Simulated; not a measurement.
# YbTlO2: a trial structure relaxed, part 2 of 3

Where does this trial cell of YbTlO2 go when cell and atoms are let free?

DFT PBE, scalar-relativistic, plane waves, PAW. Earlier steps stand in the parts before.

### 3 Rough relaxation on the coarse mesh

input.yaml: that of step 2 with these lines changed.

```diff
@@ -26 +26,6 @@
   spin_polarized: true
+relax:
+  adjacent_minimum: "off"
+  f_tol: 0.04
+  max_steps: 70
+  cell: { stress_tol: 0.4 }
```

Started as:

```bash
dft run input.yaml --threads 1 --pin off --max-ram 2048MiB --backend cpu --events-out ev --progress --plain --runs-dir out
```

The log of the run:

```text
Warning: RAYON_NUM_THREADS=1 ignored (pool sized by the plan → 1); use --threads N
Yb: projections on atomic orbitals take those of the free atom [Kr 4d10] 4f14 5s2 5p6 5d0 6s2, of charge +0.00 (hamiltonian.pseudopotentials.projection_atoms); the dataset's partial waves leave at most 1.5e-4 of an orbital's norm unspanned inside its sphere
Engine: dft, aarch64-unknown-linux-gnu
Pseudopotentials: kind: paw
Pseudopotential: Yb, paw, valence charge 24, recommended cutoff 420 eV (normal), Yb.paw
Pseudopotential: Tl, paw, valence charge 13, recommended cutoff 420 eV (normal), Tl.paw
Pseudopotential: O, paw, valence charge 6, recommended cutoff 420 eV (normal), O.paw
Functional definition: PBE
  parameter kappa = 0.804
  parameter beta = 0.06672455060314922
  exchange = pbe_x(kappa = kappa, mu = beta*pi^2/3)
  correlation = pbe_c(beta = beta)
Crystal: 4 atoms, lattice volume = 72.175 Å³
Basis set: ecut = 420 eV, 1447 PW (Γ), exchange–correlation on 48×48×90 points (8 copies of the dense FFT grid, shifted against one another)
Bands: 30, of which v1, the nominal top of the filled ones, is band 25 counted from 1 (24 counted from 0)
Symmetry: 16 space group operations
Space group: P4/mmm (ITA 123), of the structure as read, at distance tolerance 4.2e-5 Å
Magnetic group: BNS 123.339 (UNI 999), of the structure as read, at distance tolerance 4.2e-5 Å
k-points: 30 of 144
Non-local potential: Yb, projectors of the file, l = 0: 3, l = 1: 2, l = 2: 2, l = 3: 3
Non-local potential: Tl, projectors of the file, l = 0: 2, l = 1: 2, l = 2: 2, l = 3: 1
Non-local potential: O, projectors of the file, l = 0: 2, l = 1: 2, l = 2: 1
PAW form: soft (Blöchl's): semilocal exchange-correlation on the pseudo side does not see the compensation charge
PAW one-centre angular grid: Yb, 590 points (default); XC on 64 Gauss nodes
PAW one-centre angular grid: Tl, 590 points (default); XC on 64 Gauss nodes
PAW one-centre angular grid: O, 110 points (default); XC on 64 Gauss nodes
Initial density: superposition of atomic densities (chi_scale 0.1, normalization cell, long waves 9 % of neutral atoms (reshape's long-wave potential 1.09 eV rms, cloud 2.11 Å wide))
Starting moments: Σ|m| = 1 μB on 1 of 4 sites
Initial wavefunctions: pseudopotential atomic-orbital guess
Functional: x = pbe(κ = 0.804, μ = 0.2195149727645171), c = pbe(β = 0.06672455060314922)
SCF iter   1: F=—  HF=-26394.450262 eV  |F-HF|=—  |Δ(HF+E_count)|=         —  Δρ=5.88e-1 (↑9.78e-2 ↓5.88e-1)  dr2=4.24e2  dr2_m=4.41e1  M=5.163 μB ∫|m|=5.269 μB  β_m=1.00  ethr=3.10e-3  ⟨swp⟩=7.1  Hψ=18557  notcnv=0  defer=6
automatic band count: the SCF goes on with 35 bands, as 30 were too few: the levels above may hold too much charge
preconditioner: auto → Kerker (q_TF=auto, 2.558 Å⁻¹)  [metal: Δε(μ)=0.002 eV  Ē_g=15.130 eV  σ=0.100 eV  W_gap=0.01  n_scr=16 (ndim 8)  ℏωp=30.0 eV  f_vac=0.000  D(μ)=15.72/eV (n_scr^D=296)]
spin=Collinear: Kerker preconditioning applied to the charge; magnetization (m = ρ↑ − ρ↓) channel mixes plain (no charge-response kernel on spin).
SCF iter   2: F=—  HF=-26418.361719 eV  |F-HF|=—  |Δ(HF+E_count)|=    2.39e1  Δρ=4.15e-1 (↑1.58e-1 ↓4.15e-1)  dr2=4.12e1  dr2_m=5.16e1  M=0.010 μB ∫|m|=0.570 μB  β_m=0.30  ethr=3.10e-3  ⟨swp⟩=4.5  Hψ=7921  notcnv=0  defer=126
SCF iter   3: F=—  HF=-26378.046525 eV  |F-HF|=—  |Δ(HF+E_count)|=    4.03e1  Δρ=2.85e-1 (↑1.18e-1 ↓2.85e-1)  dr2=1.64e1  dr2_m=2.61e1  M=0.001 μB ∫|m|=0.363 μB  β_m=0.30  ethr=3.10e-3  ⟨swp⟩=3.9  Hψ=6301  notcnv=0  defer=164
SCF iter   4: F=—  HF=-26403.117205 eV  |F-HF|=—  |Δ(HF+E_count)|=    2.51e1  Δρ=6.05e-1 (↑3.41e-1 ↓6.05e-1)  dr2=6.87e2  dr2_m=1.20e1  M=5.049 μB ∫|m|=5.159 μB  β_m=1.00  ethr=3.10e-3  ⟨swp⟩=6.9  Hψ=7516  notcnv=0  defer=231
SCF iter   5: F=—  HF=-26368.289710 eV  |F-HF|=—  |Δ(HF+E_count)|=    3.48e1  Δρ=3.44e-1 (↑1.92e-1 ↓3.44e-1)  dr2=1.40e1  dr2_m=4.72e1  M=0.017 μB ∫|m|=0.533 μB  β_m=0.30  ethr=3.10e-3  ⟨swp⟩=4.3  Hψ=6459  notcnv=0  defer=198
SCF iter   6: F=—  HF=-26372.281372 eV  |F-HF|=—  |Δ(HF+E_count)|=    3.99e0  Δρ=2.56e-1 (↑1.25e-1 ↓2.56e-1)  dr2=1.09e1  dr2_m=2.38e1  M=0.015 μB ∫|m|=0.360 μB  β_m=0.30  ethr=3.10e-3  ⟨swp⟩=3.2  Hψ=5114  notcnv=0  defer=169
SCF iter   7: F=—  HF=-26373.235937 eV  |F-HF|=—  |Δ(HF+E_count)|=   9.55e-1  Δρ=1.64e-1 (↑1.10e-1 ↓1.64e-1)  dr2=3.62e0  dr2_m=1.24e1  M=0.013 μB ∫|m|=0.249 μB  β_m=0.30  ethr=3.10e-3  ⟨swp⟩=3.1  Hψ=4818  notcnv=0  defer=174
SCF iter   8: F=—  HF=-26374.563257 eV  |F-HF|=—  |Δ(HF+E_count)|=    1.33e0  Δρ=1.32e-1 (↑6.13e-2 ↓1.32e-1)  dr2=4.28e0  dr2_m=6.15e0  M=0.008 μB ∫|m|=0.173 μB  β_m=0.30  ethr=3.10e-3  ⟨swp⟩=2.4  Hψ=4555  notcnv=0  defer=170
Mixer restart at iter 8: flushing history
spin-set hold released at iteration 8 (site moments contracting): the magnetisation degrees of freedom join the quasi-Newton model from the next iteration; the mixer history was flushed
SCF iter   9: F=—  HF=-26374.735286 eV  |F-HF|=—  |Δ(HF+E_count)|=   1.72e-1  Δρ=9.37e-2 (↑6.93e-2 ↓9.37e-2)  dr2=2.10e1  dr2_m=2.36e-1  M=1.381 μB ∫|m|=1.468 μB  β_m=0.18  ethr=3.10e-3  ⟨swp⟩=4.2  Hψ=5679  notcnv=0  defer=163  recentre
SCF iter  10: F=—  HF=-26374.572107 eV  |F-HF|=—  |Δ(HF+E_count)|=   1.63e-1  Δρ=1.11e-1 (↑4.71e-2 ↓1.11e-1)  dr2=3.67e0  dr2_m=4.08e0  M=0.006 μB ∫|m|=0.140 μB  β_m=0.11  ethr=3.10e-3  ⟨swp⟩=3.2  Hψ=5275  notcnv=0  defer=163
SCF iter  11: F=—  HF=-26374.167886 eV  |F-HF|=—  |Δ(HF+E_count)|=   4.04e-1  Δρ=7.73e-2 (↑3.62e-2 ↓7.73e-2)  dr2=1.81e0  dr2_m=2.10e0  M=0.041 μB ∫|m|=0.124 μB  β_m=0.25  ethr=3.10e-3  ⟨swp⟩=2.6  Hψ=4066  notcnv=0  defer=165
SCF iter  12: F=—  HF=-26374.260033 eV  |F-HF|=—  |Δ(HF+E_count)|=   9.21e-2  Δρ=3.76e-2 (↑1.84e-2 ↓3.76e-2)  dr2=2.54e0  dr2_m=7.51e-2  M=0.661 μB ∫|m|=0.680 μB  β_m=0.39  ethr=3.10e-3  ⟨swp⟩=2.2  Hψ=3821  notcnv=0  defer=161
SCF iter  13: F=—  HF=-26374.266098 eV  |F-HF|=—  |Δ(HF+E_count)|=   6.06e-3  Δρ=1.90e-2 (↑9.54e-3 ↓1.90e-2)  dr2=5.75e-1  dr2_m=2.43e-2  M=0.431 μB ∫|m|=0.458 μB  β_m=0.31  ethr=3.10e-3  ⟨swp⟩=1.3  Hψ=2415  notcnv=0  defer=160
SCF iter  14: F=—  HF=-26374.303888 eV  |F-HF|=—  |Δ(HF+E_count)|=   3.78e-2  Δρ=5.57e-2 (↑9.87e-3 ↓5.57e-2)  dr2=3.38e0  dr2_m=4.19e-1  M=0.686 μB ∫|m|=0.711 μB  β_m=0.47  ethr=1.17e-3  ⟨swp⟩=1.7  Hψ=2737  notcnv=0  defer=160  recentre
SCF iter  15: F=—  HF=-26374.286437 eV  |F-HF|=—  |Δ(HF+E_count)|=   1.75e-2  Δρ=1.74e-2 (↑5.23e-3 ↓1.74e-2)  dr2=3.94e-1  dr2_m=2.69e-2  M=0.170 μB ∫|m|=0.195 μB  β_m=0.50  ethr=1.17e-3  ⟨swp⟩=2.6  Hψ=3337  notcnv=0  defer=161
SCF iter  16: F=—  HF=-26374.260974 eV  |F-HF|=—  |Δ(HF+E_count)|=   2.55e-2  Δρ=1.16e-2 (↑2.84e-3 ↓1.16e-2)  dr2=1.58e-1  dr2_m=1.48e-2  M=0.201 μB ∫|m|=0.241 μB  β_m=0.75  ethr=8.04e-4  ⟨swp⟩=1.6  Hψ=2347  notcnv=0  defer=161
SCF iter  17: F=—  HF=-26374.252782 eV  |F-HF|=—  |Δ(HF+E_count)|=   8.19e-3  Δρ=6.99e-3 (↑1.80e-3 ↓6.99e-3)  dr2=5.95e-2  dr2_m=4.87e-3  M=0.223 μB ∫|m|=0.281 μB  β_m=0.88  ethr=3.22e-4  ⟨swp⟩=1.1  Hψ=1949  notcnv=0  defer=161
SCF iter  18: F=—  HF=-26374.249870 eV  |F-HF|=—  |Δ(HF+E_count)|=   2.91e-3  Δρ=1.54e-3 (↑2.95e-4 ↓1.54e-3)  dr2=2.32e-3  dr2_m=4.72e-4  M=0.274 μB ∫|m|=0.352 μB  β_m=0.93  ethr=1.21e-4  ⟨swp⟩=1.2  Hψ=2224  notcnv=0  defer=160
SCF iter  19: F=—  HF=-26374.250488 eV  |F-HF|=—  |Δ(HF+E_count)|=   6.18e-4  Δρ=5.22e-3 (↑7.92e-4 ↓5.22e-3)  dr2=2.89e-2  dr2_m=4.06e-3  M=0.297 μB ∫|m|=0.392 μB  β_m=0.93  ethr=4.74e-6  ⟨swp⟩=2.0  Hψ=2913  notcnv=0  defer=160
SCF iter  20: F=—  HF=-26374.250221 eV  |F-HF|=—  |Δ(HF+E_count)|=   2.67e-4  Δρ=3.78e-3 (↑6.28e-4 ↓3.78e-3)  dr2=1.51e-2  dr2_m=2.04e-3  M=0.277 μB ∫|m|=0.407 μB  β_m=0.73  ethr=4.74e-6  ⟨swp⟩=2.0  Hψ=2321  notcnv=0  defer=160
SCF iter  21: F=—  HF=-26374.249806 eV  |F-HF|=—  |Δ(HF+E_count)|=   4.14e-4  Δρ=9.42e-4 (↑1.57e-4 ↓9.42e-4)  dr2=1.01e-3  dr2_m=1.10e-4  M=0.262 μB ∫|m|=0.379 μB  β_m=0.69  ethr=4.74e-6  ⟨swp⟩=2.0  Hψ=2321  notcnv=0  defer=160
SCF iter  22: F=—  HF=-26374.249810 eV  |F-HF|=—  |Δ(HF+E_count)|=   3.07e-6  Δρ=5.49e-4 (↑1.46e-4 ↓5.49e-4)  dr2=4.59e-4  dr2_m=4.15e-5  M=0.261 μB ∫|m|=0.369 μB  β_m=0.63  ethr=2.06e-6  ⟨swp⟩=1.1  Hψ=1989  notcnv=0  defer=160
SCF iter  23: F=—  HF=-26374.249811 eV  |F-HF|=—  |Δ(HF+E_count)|=   1.19e-6  Δρ=7.48e-4 (↑1.11e-4 ↓7.48e-4)  dr2=6.99e-4  dr2_m=7.13e-5  M=0.261 μB ∫|m|=0.372 μB  β_m=0.49  ethr=9.37e-7  ⟨swp⟩=1.3  Hψ=2208  notcnv=0  defer=160
SCF iter  24: F=—  HF=-26374.249796 eV  |F-HF|=—  |Δ(HF+E_count)|=   1.51e-5  Δρ=1.92e-4 (↑4.74e-5 ↓1.92e-4)  dr2=6.59e-5  dr2_m=3.58e-6  M=0.255 μB ∫|m|=0.370 μB  β_m=0.46  ethr=9.37e-7  ⟨swp⟩=1.1  Hψ=1972  notcnv=0  defer=160
SCF iter  25: F=—  HF=-26374.249766 eV  |F-HF|=—  |Δ(HF+E_count)|=   2.97e-5  Δρ=6.61e-5 (↑1.87e-5 ↓6.61e-5)  dr2=1.99e-6  dr2_m=9.12e-7  M=0.252 μB ∫|m|=0.369 μB  β_m=0.73  ethr=1.35e-7  ⟨swp⟩=1.4  Hψ=2010  notcnv=0  defer=160
SCF iter  26: F=—  HF=-26374.249766 eV  |F-HF|=—  |Δ(HF+E_count)|=   5.89e-8  Δρ=3.02e-5 (↑1.68e-5 ↓3.02e-5)  dr2=8.94e-7  dr2_m=1.48e-7  M=0.252 μB ∫|m|=0.369 μB  β_m=0.87  ethr=4.05e-9  ⟨swp⟩=1.9  Hψ=2794  notcnv=0  defer=160
SCF iter  27: F=—  HF=-26374.249766 eV  |F-HF|=—  |Δ(HF+E_count)|=   6.62e-7  Δρ=1.33e-4 (↑2.11e-5 ↓1.33e-4)  dr2=2.05e-5  dr2_m=2.39e-6  M=0.253 μB ∫|m|=0.371 μB  β_m=0.58  ethr=1.83e-9  ⟨swp⟩=2.0  Hψ=3311  notcnv=0  defer=160  recentre
SCF iter  28: F=—  HF=-26374.249766 eV  |F-HF|=—  |Δ(HF+E_count)|=   6.16e-7  Δρ=1.51e-5 (↑6.92e-6 ↓1.51e-5)  dr2=3.66e-7  dr2_m=2.34e-8  M=0.252 μB ∫|m|=0.370 μB  β_m=0.58  ethr=1.83e-9  ⟨swp⟩=2.0  Hψ=2452  notcnv=0  defer=160
iter 29 did not close the SCF: its close was put off for a magnetic moment that had not settled (scf_convergence_deferred on its scf_iter line)
SCF iter  29: F=-26374.249766 eV  HF=-26374.249766 eV  |F-HF|=7.06e-10  |Δ(HF+E_count)|=   1.02e-8  Δρ=2.48e-6 (↑2.48e-6 ↓2.39e-6)  dr2=7.56e-9  dr2_m=2.61e-9  M=0.252 μB ∫|m|=0.370 μB  β_m=0.67  ethr=2.04e-10  ⟨swp⟩=11.7  Hψ=11692  notcnv=0
iter 30 did not close the SCF: its close was put off for a magnetic moment that had not settled (scf_convergence_deferred on its scf_iter line)
SCF iter  30: F=-26374.249766 eV  HF=-26374.249766 eV  |F-HF|=1.35e-8  |Δ(HF+E_count)|=   1.21e-8  Δρ=2.06e-6 (↑1.56e-6 ↓2.06e-6)  dr2=1.12e-8  dr2_m=1.01e-9  M=0.251 μB ∫|m|=0.370 μB  β_m=0.64  ethr=1.54e-11  ⟨swp⟩=2.5  Hψ=7423  notcnv=0
iter 31 did not close the SCF: its close was put off for a magnetic moment that had not settled (scf_convergence_deferred on its scf_iter line)
SCF iter  31: F=-26374.249766 eV  HF=-26374.249766 eV  |F-HF|=2.84e-8  |Δ(HF+E_count)|=  1.82e-10  Δρ=4.42e-6 (↑1.24e-6 ↓4.42e-6)  dr2=2.41e-8  dr2_m=2.47e-9  M=0.251 μB ∫|m|=0.370 μB  β_m=0.82  ethr=1.54e-11  ⟨swp⟩=2.5  Hψ=7322  notcnv=0
iter 32 did not close the SCF: its close was put off for a magnetic moment that had not settled (scf_convergence_deferred on its scf_iter line)
SCF iter  32: F=-26374.249766 eV  HF=-26374.249766 eV  |F-HF|=2.11e-8  |Δ(HF+E_count)|=   1.05e-9  Δρ=3.60e-6 (↑9.20e-7 ↓3.60e-6)  dr2=1.23e-8  dr2_m=1.77e-9  M=0.251 μB ∫|m|=0.370 μB  β_m=0.56  ethr=1.54e-11  ⟨swp⟩=2.9  Hψ=6738  notcnv=0
iter 33 did not close the SCF: its close was put off for a magnetic moment that had not settled (scf_convergence_deferred on its scf_iter line)
SCF iter  33: F=-26374.249766 eV  HF=-26374.249766 eV  |F-HF|=6.68e-9  |Δ(HF+E_count)|=  8.29e-10  Δρ=2.19e-6 (↑6.86e-7 ↓2.19e-6)  dr2=6.45e-9  dr2_m=6.61e-10  M=0.251 μB ∫|m|=0.370 μB  β_m=0.51  ethr=1.54e-11  ⟨swp⟩=2.4  Hψ=6148  notcnv=0
iter 34 did not close the SCF: its close was put off for a magnetic moment that had not settled (scf_convergence_deferred on its scf_iter line)
SCF iter  34: F=-26374.249766 eV  HF=-26374.249766 eV  |F-HF|=8.47e-9  |Δ(HF+E_count)|=  5.09e-11  Δρ=2.42e-6 (↑6.24e-7 ↓2.42e-6)  dr2=7.45e-9  dr2_m=7.78e-10  M=0.251 μB ∫|m|=0.370 μB  β_m=0.42  ethr=1.32e-11  ⟨swp⟩=2.0  Hψ=4783  notcnv=0
SCF iter  35: F=-26374.249766 eV  HF=-26374.249766 eV  |F-HF|=2.91e-10  |Δ(HF+E_count)|=  1.27e-10  Δρ=4.48e-7 (↑1.16e-7 ↓4.48e-7)  dr2=2.70e-10  dr2_m=2.92e-11  M=0.251 μB ∫|m|=0.370 μB  ethr=1.32e-11  ⟨swp⟩=1.5  Hψ=4647  notcnv=0
SCF 1 converged in 35 iterations: F = -26374.249766 eV  dr2 = 2.70e-10
relax step   1: F+E_penalty+E_count = -26374.24976586 eV  Δ(F+E_penalty+E_count) = +0.000e0 eV  max|allowed force component| = 9.062e-29 eV/Å  Δτ_max = 0.0000 Å  P = +3.810 GPa  Ω = 72.175 Å³  (35 SCF iters, dr2 threshold 1.00e-7 eV, accepted)
[... from here on, the SCF cycles and remarks between the steps are left out ...]
relax step   2: F+E_penalty+E_count = -26374.34831513 eV  Δ(F+E_penalty+E_count) = -9.855e-2 eV  max|allowed force component| = 1.454e-30 eV/Å  Δτ_max = 0.0000 Å  P = +1.036 GPa  Ω = 76.740 Å³  energy of the carried Pulay correction = -1.035e-2 eV  (20 SCF iters, dr2 threshold 4.00e-7 eV, accepted)
relax step   3: F+E_penalty+E_count = -26374.37271909 eV  Δ(F+E_penalty+E_count) = -2.440e-2 eV  max|allowed force component| = 1.356e-30 eV/Å  Δτ_max = 0.0000 Å  P = +0.422 GPa  Ω = 79.598 Å³  energy of the carried Pulay correction = -1.674e-2 eV  (18 SCF iters, dr2 threshold 4.00e-7 eV, accepted)
relax step   4: F+E_penalty+E_count = -26374.37224972 eV  Δ(F+E_penalty+E_count) = +4.694e-4 eV  max|allowed force component| = 5.843e-30 eV/Å  Δτ_max = 0.0000 Å  P = -0.055 GPa  Ω = 80.564 Å³  energy of the carried Pulay correction = -1.879e-2 eV  (15 SCF iters, dr2 threshold 4.00e-7 eV, accepted)
relax step   5: F+E_penalty+E_count = -26374.41977770 eV  Δ(F+E_penalty+E_count) = -4.753e-2 eV  max|allowed force component| = 5.214e-30 eV/Å  Δτ_max = 0.0000 Å  P = +0.724 GPa  Ω = 80.564 Å³  stress off target by 1.54e0 GPa  SCF on the basis re-selected at this cell (its energy is not comparable with the rows above)  (14 SCF iters)
relax step   6: F+E_penalty+E_count = -26374.42968864 eV  Δ(F+E_penalty+E_count) = -9.911e-3 eV  max|allowed force component| = 9.466e-30 eV/Å  Δτ_max = 0.0000 Å  P = +0.337 GPa  Ω = 82.919 Å³  energy of the carried Pulay correction = -5.714e-3 eV  (18 SCF iters, dr2 threshold 4.00e-7 eV, accepted)
relax step   7: F+E_penalty+E_count = -26374.42836204 eV  Δ(F+E_penalty+E_count) = +1.327e-3 eV  max|allowed force component| = 3.624e-30 eV/Å  Δτ_max = 0.0000 Å  P = -0.000 GPa  Ω = 85.007 Å³  energy of the carried Pulay correction = -1.184e-2 eV  (18 SCF iters, dr2 threshold 4.00e-7 eV, accepted)
relax step   8: F+E_penalty+E_count = -26374.44377956 eV  Δ(F+E_penalty+E_count) = -1.542e-2 eV  max|allowed force component| = 1.449e-30 eV/Å  Δτ_max = 0.0000 Å  P = +0.085 GPa  Ω = 85.007 Å³  stress off target by 3.89e-1 GPa  SCF on the basis re-selected at this cell (its energy is not comparable with the rows above)  (10 SCF iters)
basis re-selected at this cell: Δ(F+E_penalty+E_count) = -1.542e-2 eV, ΔP = +0.085 GPa vs the last step (what re-selecting the basis moved, of the pressure what is left beyond the Pulay correction that the steps carried, after the strain that the cell walked since its last selection, with what the two solves' SCF thresholds leave and, on support functions, any second-order correction that the steps lacked; it is no measure of the basis error at this ecutwfc). The dense FFT grid was sized anew with the basis: this SCF ran on 24×24×54 points, the steps before it on 24×24×50, so part of this shift can come from that change (see relax.cell in the input reference). This SCF's stress stands 3.89e-1 GPa from its target on what of the cell is left free (relax.cell.stress_tol is 4.00e-1 GPa) and its largest allowed force component is 1.45e-30 eV/Å (relax.f_tol is 4.00e-2 eV/Å): within both
SCF converged after 10 iterations
Magnetization: 0.2463 μB (24.6232 up, 24.3768 down)
Absolute magnetization: 0.2839 μB (∫|ρ↑−ρ↓|, with the PAW one-centre terms)
Spin contamination: 0.0139 ħ² per cell (⟨S²⟩ above its minimum at these occupations)
Per-site moments (μB) at R_I (Å): [(0.2508006298129593, 0.9746506305063246), (-0.000517363861813084, 0.9746506305063246), (0.013344336796122604, 0.9746506305063246), (-0.005214368971838201, 0.9746506305063246)]
Free energy (F): -26374.443780 eV
Harris-Foulkes:  -26374.443780 eV  (|F-HF|=8.26e-10)
Internal energy: -26374.422582 eV  (E = F + TS)
E sigma→0 (E₀):  -26374.433181 eV
Entropy (-TS):   -0.021198 eV (-5.299 meV/atom)
Fermi energy:    8.810639 eV
--- Per-component energies (eV) ---
  E_band       = -51.737903
  E_kinetic    = 1039.125284
  E_local      = -8995.598667  (includes V_loc(G=0)·N_el)
  E_nonlocal   = 959.799688
  E_hartree    = 3851.605765
  E_xc         = -541.650528
  E_vxc        = -533.840591  (∫ρ·V_xc dr)
  E_paw        = -17832.617529  (= ΣΔE_a)
  E_vpaw       = -224.437535  (= ΣTr[D̂ρ^β])
  E_aug_tail   = 0.004766  (compensation charges beyond the density's cutoff)
  E_ewald      = -4855.091362
  E_smearing   = -0.021198  (= −TS)
  E_closure    = -0.000000  (closes the sum)
  Σ components = -26374.443780   (vs F -26374.443780, Δ=0.00e0)
--- Forces (eV/Å), atoms counted from 1 ---
  atom   1  Yb     0.00000000     0.00000000     0.00000000
  atom   2  Tl    -0.00000000    -0.00000000     0.00000000
  atom   3  O     -0.00000000    -0.00000000     0.00000000
  atom   4  O      0.00000000    -0.00000000     0.00000000
  max |Σ_I F_I| component: 1.77e-30 eV/Å
--- Stress (GPa, compression-positive) ---
       -0.067707       0.000000      -0.000000
        0.000000      -0.067707       0.000000
       -0.000000       0.000000       0.389019
  P = ⅓ Tr σ = 0.0845 GPa (0.845 kbar)
--- Band table (eV; the first three rows and the last of 60) ---
  k-point 0 ↑: bands = ["-42.7559", "-15.3258", "-14.8221", "-14.8221", "-9.5782", "-9.2447", "-2.7121", "-2.3814", "-2.2840", "-2.2840", "-2.0144", "3.9305", "4.5484", "5.3544", "5.3544", "5.7101", "5.7101", "5.8593", "8.3622", "8.4428", "8.4454", "8.4454", "8.4685", "8.6872", "8.6872", "9.7039", "10.1923", "10.4858", "13.5470", "14.2779", "14.2779", "15.6487", "17.4311", "18.9100", "19.2572"]
[... 3 lines left out ...]
--- Relaxed structure (6 steps of the walk, 6 accepted, 2 SCFs on fresh bases) ---
  F+E_penalty+E_count = -26374.44377956 eV   max|allowed force component| = 1.449e-30 eV/Å   (the final SCF, on the basis selected at the relaxed cell)
  cell:  # Å, volume = 85.0071 Å³
    - [3.3414888248182604, 5.359337846356828e-34, -3.7945995403889164e-33]
    - [-7.656196923366896e-35, 3.3414888248182604, -1.741784800065969e-33]
    - [-1.1206281393425392e-32, -3.465665797162e-33, 7.613342384527626]
  atoms:
    - { symbol: Yb, position: [1.0511088337771003e-35, -2.6140650570833607e-34, -2.2369551899723186e-35] }
    - { symbol: Tl, position: [7.002657500704394e-36, -2.093055975692225e-34, 0.5] }
    - { symbol: O, position: [0.5, 0.5, 2.2369551896722773e-35] }
    - { symbol: O, position: [0.5, 0.5, 0.5] }
--- Löwdin populations: 4 sites ---
  site symbol       q [e]    m [muB]
     0     Yb     23.3119     0.2336
     1     Tl     12.3342    -0.0031
     2      O      6.6147     0.0208
     3      O      6.6277    -0.0055
  spilling = 0.002276 (of n_electrons = 49.000000)
```

It took 4.4 min on 1 thread of Arm Neoverse N1, shared host; peak memory 0.47 GiB.

Relaxation path:

```csv
step,energy from step 1 (eV/cell),largest force component (eV/Å),pressure (GPa),volume (Å³)
1,0.0000,0.0000,3.81,72.17
2,-0.0985,0.0000,1.04,76.74
3,-0.1230,0.0000,0.42,79.60
4,-0.1225,0.0000,-0.05,80.56
5,-0.1700,0.0000,0.72,80.56
6,-0.1799,0.0000,0.34,82.92
7,-0.1786,0.0000,0.00,85.01
8,-0.1940,0.0000,0.08,85.01
```

Step 1 is the start. Steps 5, 8 each repeat the geometry before them on a plane-wave basis chosen anew, so the energy can jump there without any move. The walk judges its steps with a correction for the finite basis (Pulay term) that this column leaves out, so accepted steps can climb here and lower ones be refused.

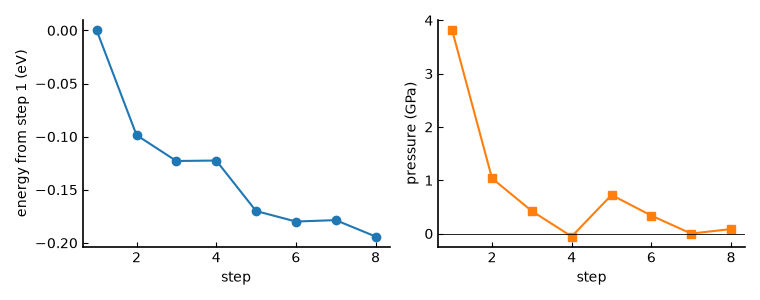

Energy and pressure along the relaxation.

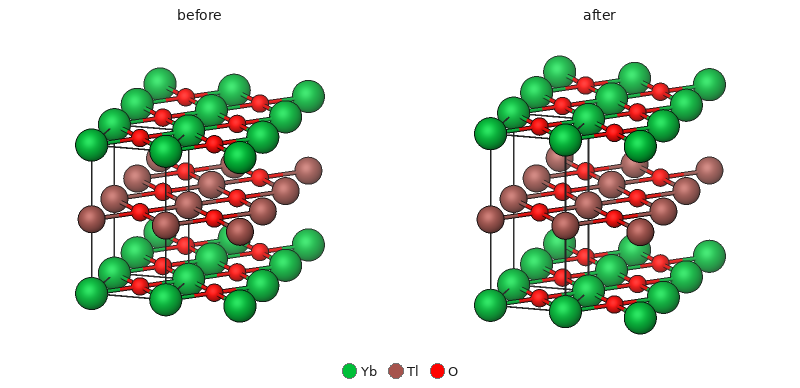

The structure before (left) and after (right) the relaxation, drawn at the same scale.

|  | before | after | change |
| --- | --- | --- | --- |
| a (Å) | 3.310 | 3.341 | +0.9 % |
| b (Å) | 3.310 | 3.341 | +0.9 % |
| c (Å) | 6.587 | 7.613 | +15.6 % |
| volume (Å³/atom) | 18.04 | 21.25 | +17.8 % |
| shortest distance (Å) | 2.341 | 2.363 | +0.9 % |
| space group (0.01 Å) | P4/mmm | P4/mmm | same |

The end holds layers, chains or molecules that no bond joins, and this functional has no dispersion term, so the space between them comes out too large.

The run keeps the 16 symmetry operations of the start, so it could not have lowered the symmetry.

By site:

| atom | moment in the atom's sphere (μB) | Löwdin electrons |
| --- | --- | --- |
| Yb1 | 0.25 | 23.31 |
| Tl2 | 0.00 | 12.33 |
| O3 | 0.01 | 6.61 |
| O4 | -0.01 | 6.63 |

(Continued in part 3 of 3.)
